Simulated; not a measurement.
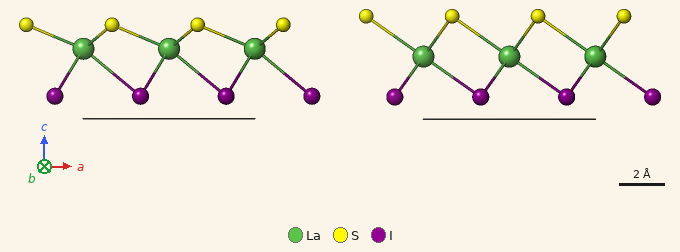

Two geometries of a slab of composition LaSI (coarse preliminary run), drawn at one scale. One is the start of a relaxation, the other its converged end. A ball-and-stick model of the 2 × 2 repeat of the cell, outlined in the plane, without the vacuum, seen along the b axis.

Method: DFT PBE+D3(BJ), scalar-relativistic, plane waves, PAW. Settings: plane-wave cutoff 420 eV; k-point mesh 6 × 6 × 1; occupations gaussian; smearing width 0.1 eV; no spin polarisation; cell and atoms relaxed; force threshold 0.05 eV/Å; at most 80 steps.

### Which geometry has the lower energy?

The left one is the relaxed one. The atom that moves furthest relative to the cell and the layer's centre is the S atom (0.38 Å along the normal (−c)). Largest moves by element: S 0.38 Å, La 0.35 Å, I 0.03 Å. In the plane the drawn cell goes a 8.887 → 8.857 Å (−0.3 %), b 8.887 → 8.857 Å (−0.3 %). Some distances before and after: La–S 3.139 → 2.773 Å, I–La 3.139 → 3.324 Å. Among the angles between lasting bonds that change: S–La–I 180.0° → 163.1°, La–S–La 90.1° → 106.0°, S–La–S 90.1° → 106.0°. The energy falls by 1.425 eV per cell of the calculation in 5 accepted moves (6 points after the start). Largest force component: 4.3 eV/Å at the start, 0.0035 eV/Å at the end. The SCF was repeated once at an unchanged geometry on a basis and grid sized afresh for the cell, which shifted the energy by less than 0.05 meV per cell of the calculation at most. Cost: 14 s on 2 threads of AMD EPYC 9R45 96-Core Processor (Zen 5) (shared host), peak memory 0.74 GiB.
